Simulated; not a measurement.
# Electron bands of Y2C(OH)2 MXene bilayer

Y2C(OH)2 MXene bilayer, a = 3.519 Å in the plane. The bands below were computed with PBEsol (a plane-wave cutoff of 420 eV and 18 × 18 × 1 k-points). Zero is the top of the valence band.

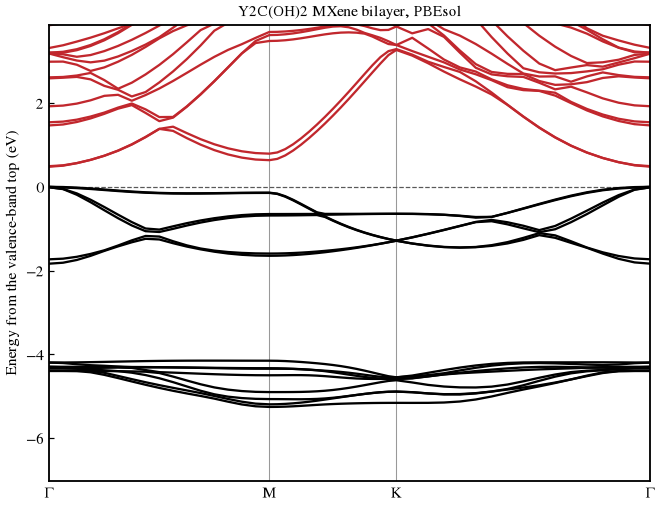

**Where on the path is the highest filled state?** At Γ.

**Where does the lowest empty state lie?** At Γ.

**Is the gap on this path direct, and how large is it?** Direct, 0.48 eV.

PBEsol as a rule gives too small a gap, so the measured one is probably larger.

Run time: 76 s on 4 threads of Arm Neoverse V2, shared host (SCF, bands and DOS, PBEsol-D3(BJ), Y2H2CO2, 14 atoms, k-mesh 18×18×1, cutoff 420 eV).
